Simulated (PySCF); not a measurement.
**One shape, several levels: [CH3]− (SMILES [CH3-])**

Aim: a comparison of 6 runs (M06-2X/6-31G, wB97X-V/6-31G, UMP2/6-31G, CCSDTQ/6-31G, NEVPT2(8,7)/6-31G, FCI/6-31G) of [CH3]−. Input form: a Python script.

The calculation is run with PySCF 2.14.0.

2 further runs of the same task are left out: 2 set aside as unsound or not needed.

### Step 1. The molecule

[CH3]−: 4 atoms, total charge -1, spin state singlet. As SMILES, `[CH3-]`. The C1–H3 distance was set to 3.111 Å, away from the relaxed value. At this shape a bond of the SMILES string is far longer than usual.

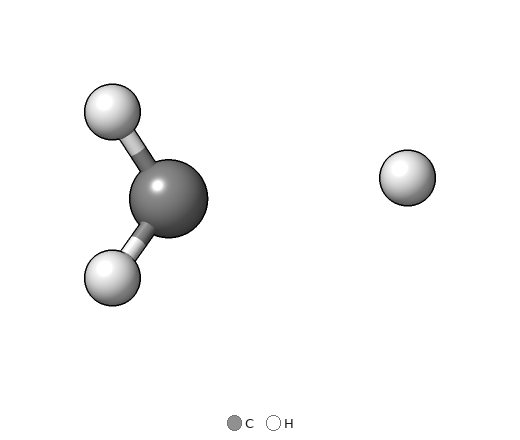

The structure, seen from a chosen angle (carbon grey, hydrogen white).

### Step 2. The energy at M06-2X/6-31G (run 1)

Contents of geometry.xyz:

```xyz
4
CH3
C      1.000140    -0.241526     1.897460
H      1.281040     0.813844     2.101500
H     -0.783290    -0.107350    -0.647820
H      1.941580    -0.723736     1.557590
```

Contents of calc.py:

```python
from pyscf import gto, dft

mol = gto.M(
    atom='geometry.xyz',
    verbose=4,
    charge=-1,
    basis='6-31g',
    max_memory=1860,
)

mf = dft.RKS(mol)
mf.xc = 'm06-2x'
mf.conv_tol = 1e-10
mf.grids.level = 5
mf.kernel()
if not mf.converged:
    mf = mf.newton().run(mf.mo_coeff, mf.mo_occ)

etot = mf.e_tot
print('E(%s) = %.9f' % ('M06-2X', etot))
```

Started as:

```console
$ OMP_NUM_THREADS=1 python calc.py
```

What it wrote:

```text
PySCF version 2.14.0

[... 73 lines left out ...]
converged SCF energy = -39.5844250315893
E(M06-2X) = -39.584425032
```

It took 2.4 s on 1 thread of Arm Neoverse V1, shared host; peak memory 0.17 GiB.

### Step 3. The energy at wB97X-V/6-31G (run 2)

Contents of calc.py:

```python
from pyscf import gto, dft

mol = gto.M(
    atom='''
C    1.000140  -0.241526   1.897460
H    1.281040   0.813844   2.101500
H   -0.783290  -0.107350  -0.647820
H    1.941580  -0.723736   1.557590
''',
    basis='6-31g',
    charge=-1,
    verbose=3,
    max_memory=1860,
)

ks = dft.RKS(mol)
ks.xc = 'wb97x-v'
ks.conv_tol = 1e-10
ks.grids.level = 5
ks.nlcgrids.level = 1
ks.kernel()
if not ks.converged:
    ks = ks.newton().run(ks.mo_coeff, ks.mo_occ)

energy = ks.e_tot
print('Final energy', energy)
```

Started as:

```console
$ OMP_NUM_THREADS=1 python calc.py
```

What it wrote:

```text
converged SCF energy = -39.5952331259837
Final energy -39.595233125983725
```

Wall time 8.7 s (1 thread of Arm Neoverse V1, shared host); peak memory 0.16 GiB.

Run 3 isn't shown in full; the table further down has it.

### Step 4. The energy at CCSDTQ/6-31G (run 4)

Contents of mol.xyz:

```xyz
4
CH3
C      1.000140    -0.241526     1.897460
H      1.281040     0.813844     2.101500
H     -0.783290    -0.107350    -0.647820
H      1.941580    -0.723736     1.557590
```

Contents of calc.py:

```python
from pyscf import gto, cc

mol = gto.Mole()
mol.atom = 'mol.xyz'
mol.charge = -1
mol.verbose = 4
mol.max_memory = 1860
mol.basis = '6-31g'
mol.build()

hf = mol.RHF()
hf.conv_tol = 1e-10
hf.kernel()
if not hf.converged:
    hf = hf.newton().run(hf.mo_coeff, hf.mo_occ)

mycc = cc.CCSDTQ(hf, frozen=1)
mycc.kernel()
energy = mycc.e_tot
print(f'total energy: {energy:.8f} hartree')
```

Started as:

```console
$ OMP_NUM_THREADS=1 python calc.py
```

What it wrote:

```text
PySCF version 2.14.0

[... 58 lines left out ...]
converged SCF energy = -39.2946113467548
[... 16 lines left out ...]
WARN: A large `blksize` is being used, which may cause large memory consumption
[... 6 lines left out ...]
Init t2, MP2 energy = -39.381828219023  E_corr(MP2) -0.087216872268
[... 26 lines left out ...]
RCCSDTQ converged
[... 3 lines left out ...]
total energy: -39.43160229 hartree
```

Run time: 98 s. Hardware: 1 thread of Arm Neoverse V1, shared host; peak memory 0.26 GiB.

Run 5 isn't shown in full; the table further down has it.

### Step 5. A single-point energy at FCI/6-31G (run 6)

Contents of run.py:

```python
from pyscf import gto, mcscf
from pyscf import fci

system = gto.Mole()
system.atom = '''
C      1.000140    -0.241526     1.897460
H      1.281040     0.813844     2.101500
H     -0.783290    -0.107350    -0.647820
H      1.941580    -0.723736     1.557590
'''
system.max_memory = 1860
system.basis = '6-31g'
system.charge = -1
system.spin = 0
system.verbose = 3
system.build()

hf = system.RHF()
hf.conv_tol = 1e-10
hf.kernel()
if not hf.converged:
    hf = hf.newton().run(hf.mo_coeff, hf.mo_occ)

cas = mcscf.CASCI(hf, hf.mo_coeff.shape[-1] - 1, (system.nelec[0] - 1, system.nelec[1] - 1))  # full CI above the frozen core
cas.fcisolver = fci.direct_spin0.FCI(system)  # even spin states alone
cas.kernel()
print('<S^2> = %.4f' % cas.fcisolver.spin_square(cas.ci, cas.ncas, cas.nelecas)[0])
e_tot = cas.e_tot
print('Final energy', e_tot)
```

Started as:

```console
$ OMP_NUM_THREADS=1 python run.py
```

What it wrote:

```text
converged SCF energy = -39.2946113467548
CASCI E = -39.4315808896465  E(CI) = -12.1637153473030  S^2 = 0.0000000
<S^2> = 0.0000
Final energy -39.43158088964648
```

Wall time 29 s (1 thread of Arm Neoverse V1, shared host); peak memory 0.34 GiB.

### Step 6. Overview of the runs

| run | level | nlc grid | integration grid | energy (Eh) | HOMO energy (eV) | LUMO energy (eV) | HOMO–LUMO gap (eV) | wall time |
| --- | --- | --- | --- | --- | --- | --- | --- | --- |
| 1 | M06-2X/6-31G | – | 5 | -39.584425 | 0.83 | 4.68 | 3.85 | 2.4 s |
| 2 | wB97X-V/6-31G | 1 | 5 | -39.595233 | -0.30 | 5.78 | 6.08 | 8.7 s |
| 3 | UMP2/6-31G | – | – | -39.406461 | -0.09 | 7.54 | 7.64 | 1.3 s |
| 4 | CCSDTQ/6-31G | – | – | -39.431602 | 0.18 | 7.31 | 7.13 | 98 s |
| 5 | NEVPT2(8,7)/6-31G | – | – | -39.420112 | 0.18 | 7.31 | 7.13 | 1.6 s |
| 6 | FCI/6-31G | – | – | -39.431581 | 0.18 | 7.31 | 7.13 | 29 s |

### Step 7. Outcome

| quantity | value |
| --- | --- |
| run 6: total energy | -39.43158 Eh |
| run 6: HOMO energy (Hartree–Fock orbitals) | 0.18 eV |
| run 6: LUMO energy (Hartree–Fock orbitals) | 7.31 eV |
| run 6: HOMO–LUMO gap (to an unbound level, set by the basis) | 7.13 eV |
| run 6: correlation energy (1 core orbital frozen) | -137.0 mEh |

Against full CI in this basis: UMP2 +25.1 mEh; CCSDTQ -0.0 mEh. Totals of different functionals can't be ranked against each other. In runs 1, 4, 5, 6 the HOMO lies above zero, so the outermost electron may be held by the basis alone. Spin contamination of the reference: run 3 ⟨S²⟩ = 0.96. Where it is this large, the reference is a mixture of spin states, and values that rest on it are in doubt. All runs together took 2.4 min, the longest 98 s.
